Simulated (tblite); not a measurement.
## Geometry relaxation of C₅H₉AlO (part 1 of 3)

The run: geometry relaxation of C₅H₉AlO. Method and program: GFN2-xTB geometry optimisation, gas phase (tblite 0.8.0).

It belongs to a series of runs on one base structure; here: H on C replaced by ethynyl.

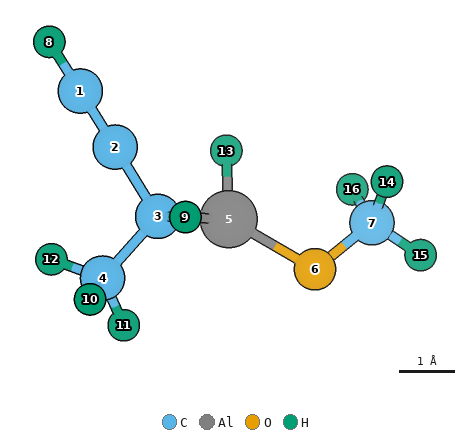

Fig. 1: The input geometry (ball-and-stick view, seen at a tilt; atoms are numbered from 1 in the order of the input). Sticks mark near contacts. Bond lengths as drawn: Al–C 1.98 Å, Al–H 1.61 Å, Al–O 1.82 Å, C–C 1.21 to 1.51 Å, C–H 1.06 to 1.13 Å and C–O 1.42 Å.

## Key numbers

```json
{"quantity": "outcome", "value": "converged"}
{"quantity": "total energy", "value": "−555.1771 eV"}
{"quantity": "hardware", "value": "1 CPU thread, shared host"}
{"quantity": "wall time", "value": "0.84 s"}
{"quantity": "peak memory", "value": "0.18 GiB"}
```

## The input
```
{"job": {"kind": "relax", "xc": "GFN2-xTB", "basis": "xTB"}, "charge": 0, "multiplicity": 1}
C     -1.769600     0.878100    -2.582200
C     -1.475000     0.744200    -1.418700
C     -1.113900     0.564500     0.012300
C     -2.214200    -0.265700     0.634100
Al     0.667000    -0.289500     0.125700
O      1.801400    -0.063700     1.536000
C      3.092200     0.244500     1.040000
H     -2.045300     1.013500    -3.599700
H     -1.117700     1.570000     0.477800
H     -2.960600     0.383800     1.178100
H     -1.797800    -0.994900     1.377300
H     -2.734900    -0.851000    -0.143600
H      1.357400    -0.664500    -1.277500
H      3.146700     1.300700     0.683400
H      3.858100     0.069300     1.814800
H      3.298600    -0.362900     0.130900
```

The first line tells a small driver script what to run in tblite; the rest is the geometry in Å.

Command:
```bash
OMP_NUM_THREADS=1 python <driver script> task.json out
```

## Output
```
step      E/eV     max force
  0    -553.99883    2.083
  1    -554.20130    1.510
  2    -554.29041    1.342
  3    -554.29142    2.803
  4    -554.34460    0.672
  5    -554.37773    0.531
  6    -554.40845    0.798
  7    -554.42379    0.493
  8    -554.44088    0.393
  9    -554.45848    0.695
 10    -554.48199    0.875
 11    -554.50771    0.624
 12    -554.53750    0.467
 13    -554.57389    0.721
 14    -554.62363    1.274
 15    -554.68079    1.274
 16    -554.73812    0.622
 17    -554.78514    0.837
 18    -554.81623    1.975
 19    -554.87300    1.184
 20    -554.92522    0.579
 21    -554.95166    0.559
 22    -554.98123    0.480
 23    -555.01219    0.428
 24    -555.03436    0.275
 25    -555.04550    0.248
 26    -555.05070    0.203
 27    -555.05726    0.129
 28    -555.06003    0.159
 29    -555.06484    0.242
 30    -555.06864    0.234
 31    -555.07313    0.169
 32    -555.07676    0.153
 33    -555.08028    0.161
 34    -555.08414    0.182
 35    -555.08770    0.136
 36    -555.09029    0.116
 37    -555.09276    0.124
 38    -555.09610    0.174
 39    -555.10055    0.209
 40    -555.10479    0.166
 41    -555.10747    0.123
 42    -555.10923    0.138
 43    -555.11104    0.156
 44    -555.11286    0.122
 45    -555.11404    0.071
 46    -555.11469    0.064
 47    -555.11523    0.060
 48    -555.11589    0.079
 49    -555.11666    0.070
 50    -555.11738    0.050
 51    -555.11800    0.060
 52    -555.11867    0.079
 53    -555.11957    0.078
 54    -555.12078    0.083
 55    -555.12218    0.094
 56    -555.12360    0.091
 57    -555.12498    0.086
 58    -555.12602    0.072
 59    -555.12656    0.047
 60    -555.12685    0.050
 61    -555.12721    0.062
 62    -555.12766    0.055
 63    -555.12803    0.043
 64    -555.12817    0.030
 65    -555.12834    0.032
 66    -555.12853    0.036
 67    -555.12879    0.032
 68    -555.12904    0.036
 69    -555.12929    0.045
 70    -555.12958    0.045
 71    -555.12995    0.043
 72    -555.13032    0.037
 73    -555.13060    0.037
 74    -555.13082    0.035
 75    -555.13108    0.054
 76    -555.13148    0.073
 77    -555.13197    0.074
 78    -555.13241    0.052
 79    -555.13273    0.039
 80    -555.13304    0.044
 81    -555.13349    0.065
 82    -555.13414    0.080
 83    -555.13490    0.071
 84    -555.13558    0.064
 85    -555.13626    0.064
 86    -555.13716    0.085
 87    -555.13835    0.116
 88    -555.13959    0.096
 89    -555.14052    0.065
 90    -555.14119    0.076
 91    -555.14194    0.129
 92    -555.14292    0.122
 93    -555.14433    0.178
 94    -555.14588    0.116
 95    -555.14691    0.061
 96    -555.14745    0.114
 97    -555.14854    0.128
 98    -555.14935    0.166
 99    -555.14990    0.053
100    -555.15016    0.040
101    -555.15046    0.044
102    -555.15080    0.070
103    -555.15132    0.068
104    -555.15217    0.050
105    -555.15272    0.050
106    -555.15315    0.112
107    -555.15389    0.086
108    -555.15446    0.083
109    -555.15528    0.586
110    -555.15672    0.276
111    -555.15779    0.105
112    -555.15899    0.191
113    -555.16066    0.195
114    -555.16229    0.199
115    -555.16419    0.148
116    -555.16623    0.189
117    -555.16864    0.075
118    -555.16946    0.070
119    -555.17003    0.050
120    -555.17036    0.036
121    -555.17067    0.038
122    -555.17094    0.051
123    -555.17115    0.037
124    -555.17129    0.036
125    -555.17137    0.020
126    -555.17144    0.022
127    -555.17151    0.017
128    -555.17157    0.016
129    -555.17162    0.015
130    -555.17166    0.014
131    -555.17170    0.015
132    -555.17176    0.020
133    -555.17184    0.023
134    -555.17195    0.025
135    -555.17216    0.039
136    -555.17254    0.060
137    -555.17313    0.076
138    -555.17387    0.083
139    -555.17462    0.078
140    -555.17506    0.076
141    -555.17540    0.082
142    -555.17579    0.047
143    -555.17607    0.069
144    -555.17630    0.040
145    -555.17648    0.041
146    -555.17670    0.049
147    -555.17684    0.026
148    -555.17695    0.023
149    -555.17700    0.013
150    -555.17703    0.013
151    -555.17705    0.014
152    -555.17707    0.009
```

## Trajectory as extended XYZ (Å, eV, eV/Å), 30 of the 153 frames kept, from step=0 to step=152
```
16
Properties=species:S:1:pos:R:3:forces:R:3 step=0 energy=-553.99883
C    -1.7696    0.8781   -2.5822    0.1350  -0.0290   0.5060
C    -1.4750    0.7442   -1.4187    0.3890   0.2370   0.0840
C    -1.1139    0.5645    0.0123   -0.5120   0.7620  -1.4680
C    -2.2142   -0.2657    0.6341   -1.1390  -0.6590   1.3010
Al    0.6670   -0.2895    0.1257    1.8180   0.4370   0.7460
O     1.8014   -0.0637    1.5360   -1.0290  -0.2120  -1.7990
C     3.0922    0.2445    1.0400    0.1970   0.1860  -0.4890
H    -2.0453    1.0135   -3.5997    0.1130  -0.1020   0.4930
H    -1.1177    1.5700    0.4778    0.1060  -0.1730  -0.1580
H    -2.9606    0.3838    1.1781    0.5670  -0.7600  -0.6040
H    -1.7978   -0.9949    1.3773   -0.3920   0.4920  -0.3470
H    -2.7349   -0.8510   -0.1436    0.1210   0.2330   0.4600
H     1.3574   -0.6645   -1.2775   -0.2040  -0.0730   0.6210
H     3.1467    1.3007    0.6834   -0.0320  -0.4600   0.4560
H     3.8581    0.0693    1.8148   -0.3680  -0.0040  -0.2700
H     3.2986   -0.3629    0.1309    0.2320   0.1250   0.4690
16
Properties=species:S:1:pos:R:3:forces:R:3 step=5 energy=-554.37773
C    -1.7646    0.8792   -2.5677    0.1590  -0.0350   0.5050
C    -1.4485    0.7653   -1.4119   -0.0280   0.0690  -0.3600
C    -1.1325    0.5704   -0.0176    0.0600   0.0320   0.0550
C    -2.2311   -0.2791    0.6527   -0.1330  -0.0600   0.1210
Al    0.7145   -0.2389    0.1217   -0.2480   0.2250  -0.2220
O     1.7739   -0.0686    1.4244   -0.1240  -0.0070  -0.2130
C     3.0936    0.2441    1.0189    0.1450   0.0260  -0.1190
H    -2.0370    1.0057   -3.5700   -0.0080   0.0020  -0.1010
H    -1.1123    1.5622    0.4614   -0.0010   0.0330   0.0050
H    -2.9590    0.3526    1.1611   -0.0570  -0.0540  -0.0410
H    -1.8147   -0.9789    1.3811   -0.0300   0.0520   0.0640
H    -2.7451   -0.8527   -0.1139   -0.0750  -0.1180   0.0550
H     1.3484   -0.6758   -1.2205    0.0560  -0.1370   0.0880
H     3.1469    1.2906    0.7142    0.0820   0.0870   0.0650
H     3.8217    0.0628    1.8085   -0.1480  -0.1100   0.1910
H     3.3383   -0.3625    0.1461    0.3490  -0.0040  -0.0930
16
Properties=species:S:1:pos:R:3:forces:R:3 step=10 energy=-554.48199
C    -1.7500    0.8869   -2.5520   -0.2310   0.0830  -0.8400
C    -1.4287    0.7790   -1.4076   -0.0820  -0.0790   0.7760
C    -1.1739    0.5844   -0.0005    0.0190  -0.0600   0.0220
C    -2.2650   -0.2937    0.6717    0.1430   0.1910  -0.1280
Al    0.6701   -0.1623    0.0378    0.1410  -0.3300  -0.1850
O     1.7695   -0.0547    1.2843    0.3060   0.1410  -0.1310
C     3.1284    0.2429    0.9947    0.0050  -0.0040   0.1950
H    -2.0222    0.9999   -3.5609    0.0900   0.0010   0.0420
H    -1.1234    1.5805    0.4712   -0.2140  -0.0320   0.0760
H    -3.0029    0.3378    1.1527   -0.1920   0.0260   0.0750
H    -1.8299   -0.9587    1.4186   -0.0440   0.0480   0.0500
H    -2.7685   -0.9013   -0.0781    0.0590  -0.0220   0.0270
H     1.3671   -0.7463   -1.2004   -0.1510  -0.0260  -0.2000
H     3.1974    1.3079    0.7497    0.2280  -0.1170   0.0550
H     3.7383    0.0166    1.8742   -0.0310   0.0060  -0.0610
H     3.4861   -0.3425    0.1332   -0.0460   0.1730   0.2280
16
Properties=species:S:1:pos:R:3:forces:R:3 step=16 energy=-554.73812
C    -1.7405    0.9041   -2.5533    0.0310  -0.0760   0.4730
C    -1.5781    0.8109   -1.3620    0.1290  -0.0260  -0.4880
C    -1.2505    0.5972    0.0343   -0.3070  -0.0090  -0.0930
C    -2.3350   -0.2666    0.7184   -0.1960  -0.3490   0.2160
Al    0.6463   -0.2102   -0.2127   -0.2440   0.4030   0.4060
O     1.8864    0.0724    0.8382    0.2320   0.0910  -0.0640
C     3.2596    0.2706    1.0474    0.0620   0.2000  -0.2620
H    -1.9365    0.9989   -3.5800   -0.0410   0.0490   0.0230
H    -1.2879    1.5761    0.5463    0.4120  -0.0910  -0.0950
H    -3.1825    0.2959    1.1348    0.3330   0.1500  -0.2700
H    -1.9083   -0.8392    1.5369    0.1140   0.0030   0.2290
H    -2.7525   -0.9943    0.0299    0.0080  -0.0650  -0.2180
H     1.2719   -0.9489   -1.3877   -0.4550  -0.1100  -0.3540
H     3.5071    1.3247    0.9120   -0.1210   0.1920   0.4040
H     3.5707   -0.0908    2.0275   -0.0610   0.0400   0.0120
H     3.8220   -0.2244    0.2588    0.1050  -0.4010   0.0790
16
Properties=species:S:1:pos:R:3:forces:R:3 step=21 energy=-554.95166
C    -1.7438    0.8985   -2.5461    0.0320  -0.0540   0.4630
C    -1.6087    0.8156   -1.3508    0.0200  -0.1900  -0.4560
C    -1.3059    0.5683    0.0402    0.3860   0.0230   0.0190
C    -2.3631   -0.3045    0.7461   -0.0380   0.1000  -0.0390
Al    0.6244   -0.1525   -0.2657    0.1220  -0.0440  -0.1080
O     1.9993    0.1550    0.5971    0.1990   0.0450   0.0960
C     3.3285    0.3017    1.0435   -0.1870  -0.0780   0.0420
H    -1.9067    1.0091   -3.5743   -0.0750   0.0680  -0.0750
H    -1.2712    1.5463    0.5506    0.1210  -0.0410   0.0490
H    -3.2102    0.3050    1.0737    0.0490  -0.0360  -0.0680
H    -1.9319   -0.7839    1.6307   -0.1330  -0.0120  -0.1930
H    -2.7440   -1.0539    0.0512    0.1180  -0.0810   0.1960
H     1.0767   -1.0276   -1.4849   -0.4740   0.2350   0.1800
H     3.6065    1.3595    1.0724   -0.0330  -0.0790  -0.1130
H     3.4671   -0.1130    2.0477   -0.2120  -0.0170  -0.0410
H     3.9755   -0.2472    0.3572    0.1060   0.1630   0.0470
16
Properties=species:S:1:pos:R:3:forces:R:3 step=26 energy=-555.05070
C    -1.7525    0.8878   -2.5382    0.0250   0.0040  -0.0390
C    -1.5865    0.7666   -1.3538    0.1700   0.0210   0.1010
C    -1.2652    0.5441    0.0436   -0.0380  -0.0190   0.0350
C    -2.3544   -0.3038    0.7400    0.0810   0.0200   0.0010
Al    0.6462   -0.1194   -0.2889   -0.1390   0.0230   0.0550
O     2.0634    0.1979    0.4937   -0.0360  -0.0920   0.0030
C     3.3461    0.3081    1.0497   -0.0430   0.0090   0.0420
H    -1.9158    1.0289   -3.5673   -0.0800  -0.0140   0.0910
H    -1.2165    1.5224    0.5555   -0.0380  -0.0070  -0.0630
H    -3.2078    0.3164    1.0202    0.0080  -0.0100  -0.0920
H    -1.9649   -0.7662    1.6433    0.0370   0.0180   0.1020
H    -2.7118   -1.1018    0.0909    0.0840   0.0610  -0.0440
H     0.8511   -1.0085   -1.4982    0.0030  -0.0790  -0.1870
H     3.6340    1.3585    1.1265    0.0170   0.0260  -0.0710
H     3.3653   -0.1273    2.0502   -0.0550  -0.0480   0.0410
H     4.0616   -0.2273    0.4216    0.0030   0.0850   0.0260
16
Properties=species:S:1:pos:R:3:forces:R:3 step=31 energy=-555.07313
C    -1.7415    0.8820   -2.5233    0.0080  -0.0090   0.0550
C    -1.5340    0.7572   -1.3452   -0.0550  -0.0110   0.0120
C    -1.2429    0.5411    0.0597    0.0670   0.0690  -0.0250
C    -2.3342   -0.3027    0.7447    0.0140   0.0230  -0.0390
Al    0.6404   -0.1410   -0.2943    0.0090  -0.0540  -0.1250
O     2.0583    0.1727    0.4874   -0.0540  -0.0150  -0.0410
C     3.3287    0.3118    1.0604    0.0650  -0.0260  -0.0470
H    -1.9526    1.0313   -3.5415   -0.0110  -0.0140   0.0450
H    -1.2148    1.5284    0.5439    0.0300   0.0720   0.0670
H    -3.2006    0.3186    0.9776   -0.0030  -0.0370   0.0040
H    -1.9632   -0.7490    1.6690   -0.0610   0.0670  -0.0650
H    -2.6642   -1.0980    0.0798    0.0600  -0.0630   0.0490
H     0.7896   -1.0030   -1.5497    0.0460   0.0080  -0.0010
H     3.6230    1.3634    1.1181   -0.1550   0.0080   0.0660
H     3.3326   -0.1329    2.0558    0.0170   0.0600   0.0880
H     4.0676   -0.2034    0.4462    0.0230  -0.0780  -0.0420
16
Properties=species:S:1:pos:R:3:forces:R:3 step=37 energy=-555.09276
C    -1.7319    0.8748   -2.4988   -0.0400   0.0040  -0.0090
C    -1.5081    0.7601   -1.3238   -0.0620   0.1050  -0.0230
C    -1.2094    0.5647    0.0782   -0.0120  -0.0290   0.0000
C    -2.3077   -0.2893    0.7353   -0.0370  -0.0440   0.0750
Al    0.6423   -0.1678   -0.3355    0.0410  -0.0140  -0.0800
O     2.0511    0.1286    0.4672    0.0350  -0.0660   0.0210
C     3.3099    0.3014    1.0628   -0.0610   0.0160  -0.0050
H    -1.9925    1.0238   -3.5027    0.0080  -0.0160  -0.0760
H    -1.1975    1.5554    0.5590    0.0770  -0.0310   0.0420
H    -3.1999    0.3069    0.9295   -0.0260   0.0230  -0.0730
H    -1.9744   -0.7064    1.6823    0.0630   0.0170   0.0790
H    -2.5881   -1.1161    0.0861    0.0410  -0.0110  -0.0130
H     0.7683   -1.0093   -1.6143    0.0180   0.0510   0.0830
H     3.5476    1.3659    1.1271    0.0080   0.0030  -0.0500
H     3.3115   -0.1128    2.0744   -0.0240  -0.0520  -0.0450
H     4.0711   -0.2035    0.4620   -0.0270   0.0440   0.0740
16
Properties=species:S:1:pos:R:3:forces:R:3 step=42 energy=-555.10923
C    -1.7466    0.8721   -2.4848   -0.0370   0.0320  -0.0100
C    -1.5202    0.8064   -1.3054   -0.0020   0.0020  -0.0170
C    -1.1891    0.5769    0.0864   -0.0010   0.0010  -0.0350
C    -2.2863   -0.2833    0.7429    0.0650   0.0070  -0.0510
Al    0.6485   -0.1680   -0.3935   -0.0510  -0.0490   0.1180
O     2.0606    0.0689    0.4215   -0.0430   0.0480   0.0120
C     3.2818    0.2944    1.0681    0.0170  -0.0030   0.0000
H    -2.0168    1.0082   -3.4900    0.0060  -0.0010  -0.0040
H    -1.1389    1.5525    0.5969    0.0040  -0.0490   0.0150
H    -3.2090    0.2911    0.8518    0.0500  -0.0340   0.0220
H    -1.9746   -0.6482    1.7206   -0.0110   0.0910   0.0060
H    -2.4984   -1.1455    0.1138   -0.0040  -0.0310   0.0210
H     0.7496   -1.0138   -1.6557    0.0290   0.0090  -0.0520
H     3.4811    1.3664    1.1257   -0.0030   0.0160   0.0080
H     3.2635   -0.1175    2.0796   -0.0650  -0.0120   0.0000
H     4.0871   -0.1840    0.5105    0.0460  -0.0260  -0.0350
16
Properties=species:S:1:pos:R:3:forces:R:3 step=47 energy=-555.11523
C    -1.7631    0.8799   -2.4828   -0.0140   0.0250  -0.0030
C    -1.5268    0.8229   -1.3053    0.0350  -0.0150  -0.0080
C    -1.1798    0.5792    0.0794   -0.0060  -0.0160  -0.0070
C    -2.2699   -0.2818    0.7384   -0.0300  -0.0140   0.0240
Al    0.6439   -0.1910   -0.3896    0.0070  -0.0190  -0.0570
O     2.0558    0.0590    0.4183   -0.0080   0.0060  -0.0050
C     3.2727    0.2920    1.0701    0.0090   0.0010   0.0030
H    -2.0254    1.0043   -3.4913   -0.0190   0.0200  -0.0070
H    -1.1167    1.5400    0.6131    0.0030   0.0170  -0.0290
H    -3.2004    0.2805    0.8274   -0.0190   0.0070  -0.0190
H    -1.9714   -0.6069    1.7336    0.0390   0.0140   0.0010
H    -2.4645   -1.1623    0.1293    0.0030  -0.0360   0.0410
H     0.7491   -1.0049   -1.6803    0.0150   0.0200   0.0320
H     3.4599    1.3670    1.1256    0.0180  -0.0140   0.0260
H     3.2378   -0.1203    2.0806    0.0070   0.0070   0.0160
H     4.0911   -0.1811    0.5221   -0.0400  -0.0030  -0.0070
16
Properties=species:S:1:pos:R:3:forces:R:3 step=52 energy=-555.11867
C    -1.7792    0.8980   -2.4841    0.0090  -0.0090  -0.0140
C    -1.5177    0.8232   -1.3131   -0.0480  -0.0390  -0.0130
C    -1.1781    0.5723    0.0716    0.0120  -0.0010  -0.0090
C    -2.2673   -0.2838    0.7410    0.0290   0.0100   0.0020
Al    0.6428   -0.2000   -0.3973    0.0340   0.0680   0.0220
O     2.0505    0.0622    0.4139    0.0080   0.0130   0.0460
C     3.2653    0.2895    1.0733   -0.0250   0.0000   0.0040
H    -2.0372    1.0136   -3.4947   -0.0190   0.0420  -0.0010
H    -1.1065    1.5344    0.6043   -0.0080  -0.0150  -0.0280
H    -3.2040    0.2729    0.8103    0.0190  -0.0290   0.0040
H    -1.9548   -0.5744    1.7426   -0.0380   0.0100   0.0260
H    -2.4500   -1.1883    0.1623    0.0110   0.0240   0.0210
H     0.7642   -0.9997   -1.6859    0.0090  -0.0410  -0.0490
H     3.4599    1.3622    1.1382   -0.0040   0.0160  -0.0150
H     3.2254   -0.1210    2.0848    0.0070  -0.0330  -0.0160
H     4.0791   -0.1845    0.5215    0.0050  -0.0170   0.0220
16
Properties=species:S:1:pos:R:3:forces:R:3 step=58 energy=-555.12602
C    -1.8115    0.9278   -2.4960    0.0010  -0.0340  -0.0110
C    -1.5358    0.7978   -1.3333   -0.0230   0.0080   0.0020
C    -1.1659    0.5521    0.0452   -0.0020  -0.0030  -0.0130
C    -2.2416   -0.2851    0.7565    0.0010  -0.0290   0.0190
Al    0.6615   -0.1951   -0.4378   -0.0340  -0.0330  -0.0120
O     2.0406    0.0764    0.4180   -0.0230  -0.0110  -0.0270
C     3.2490    0.2847    1.0917    0.0380  -0.0140   0.0050
H    -2.0834    1.0681   -3.5000   -0.0180   0.0250   0.0080
H    -1.0846    1.5193    0.5666   -0.0040   0.0300  -0.0340
H    -3.1985    0.2399    0.7609    0.0190   0.0230   0.0100
H    -1.9478   -0.4824    1.7865   -0.0070   0.0040  -0.0060
H    -2.3875   -1.2388    0.2535    0.0240  -0.0120  -0.0160
H     0.7843   -1.0054   -1.7324    0.0210   0.0460   0.0510
H     3.4545    1.3557    1.1652    0.0000  -0.0240   0.0130
H     3.1956   -0.1413    2.0958   -0.0130   0.0140   0.0170
H     4.0635   -0.1974    0.5481    0.0190   0.0080  -0.0060
16
Properties=species:S:1:pos:R:3:forces:R:3 step=63 energy=-555.12803
C    -1.8167    0.9244   -2.5047   -0.0160  -0.0010  -0.0050
C    -1.5493    0.7900   -1.3407    0.0010  -0.0110  -0.0080
C    -1.1696    0.5484    0.0360   -0.0170   0.0120  -0.0050
C    -2.2380   -0.2882    0.7607   -0.0030   0.0190  -0.0060
Al    0.6591   -0.1954   -0.4338    0.0090   0.0050   0.0150
O     2.0351    0.0784    0.4252    0.0400  -0.0140   0.0040
C     3.2489    0.2800    1.0942   -0.0110  -0.0030   0.0020
H    -2.0962    1.0889   -3.5030   -0.0130  -0.0050   0.0030
H    -1.0889    1.5237    0.5440   -0.0100  -0.0010  -0.0020
H    -3.1935    0.2395    0.7644   -0.0050  -0.0190  -0.0050
H    -1.9440   -0.4728    1.7928    0.0230  -0.0080  -0.0110
H    -2.3795   -1.2473    0.2649    0.0030   0.0250   0.0120
H     0.8104   -0.9969   -1.7243   -0.0030   0.0090  -0.0080
H     3.4591    1.3493    1.1692   -0.0030   0.0060   0.0040
H     3.1961   -0.1439    2.0995    0.0010  -0.0070  -0.0040
H     4.0594   -0.2018    0.5442    0.0040  -0.0070   0.0150
```

Hardware: one thread of Intel Xeon 6975P-C. The machine was shared with other jobs.
